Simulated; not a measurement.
## Electronic structure of CH₈OSi₂ in real space

```xyz
12

Si   -0.0294    0.0380    0.0755
O     0.0483   -0.3920    1.6822
C    -1.1307   -0.4359    2.4578
H    -1.8418   -1.1798    2.0709
H    -0.8567   -0.7170    3.4792
H    -1.6314    0.5426    2.4889
Si    2.1503    0.0040   -0.7538
H     2.7391   -1.3618   -0.6513
H     2.1306    0.4021   -2.1930
H     3.0200    0.9609   -0.0118
H    -0.6298    1.4023   -0.0777
H    -0.9062   -0.9073   -0.6877
```

Level of theory: RKS PBE0-D4/6-31G*.

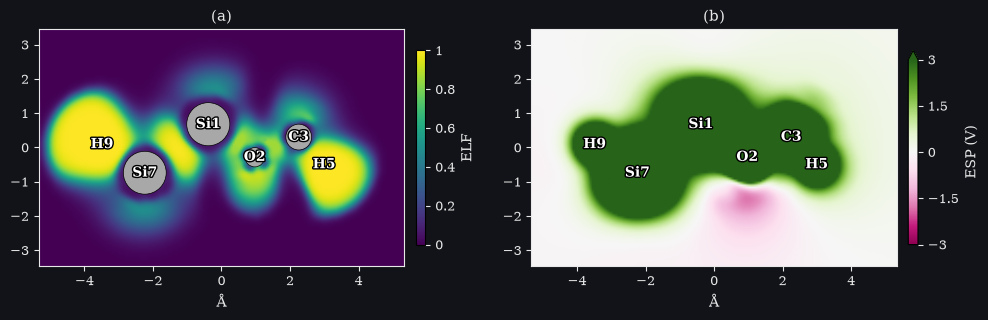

Figure 1. (a) electron localisation function; (b) electrostatic potential on the plane of atoms Si1, Si7 and H9. Grey discs cover the atomic cores in the ELF map.

Q: Interpret the plot.

A: Atoms in the plane: Si, O, C and H.
C–O (1.41 Å): the ELF peaks at about 0.85 between the atoms: a shared but strongly polarised pair.
Si–O (1.67 Å): the ELF peaks at about 0.85 between the atoms (a polar covalent bond).
Si–Si (2.33 Å): the ELF peaks at about 1 between the atoms; a covalent bond.
C–H (1.09 Å): the ELF climbs to about 1 towards the hydrogen, as it does in any bond to H: an ordinary covalent bond to hydrogen.
Si–H (1.49 Å): the ELF climbs to about 1 towards the hydrogen.
The ELF also peaks beside O2, away from the bonds: lone-pair regions.
In this plane, outside the dense part of the molecule, the potential is most negative (−1.8 V) near O2.

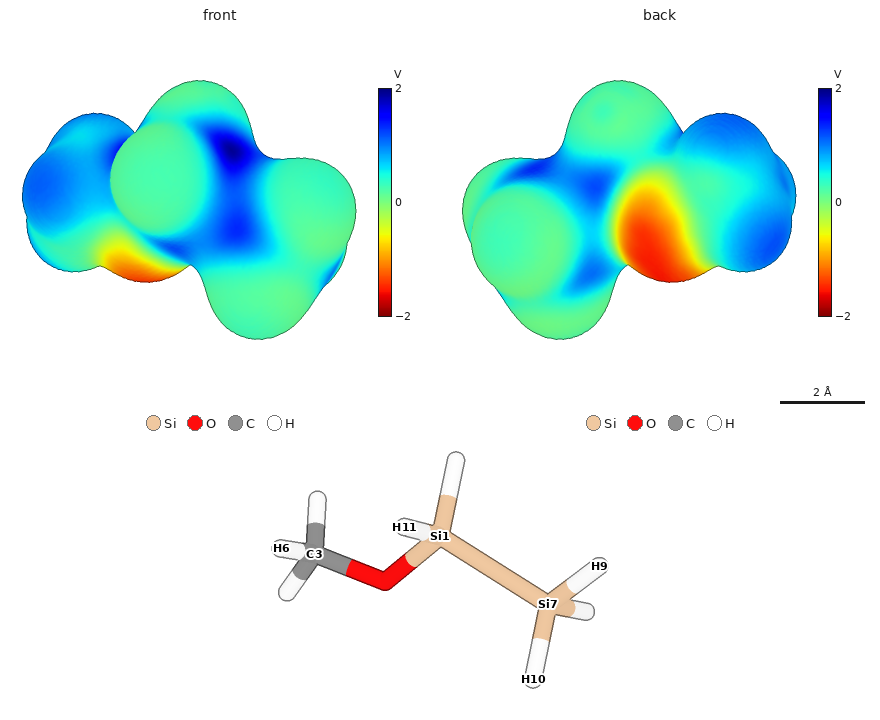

Figure 2. The electrostatic potential painted on the density surface at 0.004 e/bohr³, seen from the front and from behind; the colour scale runs from red (negative) to blue (positive). The bare structure is drawn below in the same view.

Q: Describe the electrostatic potential map.

A: The most negative region (about −1.5 V) lies over O2, the most positive (about +1.7 V) over Si1. O2 is a likely acceptor of a hydrogen bond.

The PBE0-D4/6-31G* relaxation behind this (12 atoms in its input) took 29 s on 2 threads of Arm Neoverse V1, with a peak memory of 0.17 GiB. The command was `dft run input.yaml --threads 2 --pin off --max-ram 3072MiB --backend cpu --events-out ev --progress --plain --runs-dir out`. The host was shared with other jobs. The program was a development build.
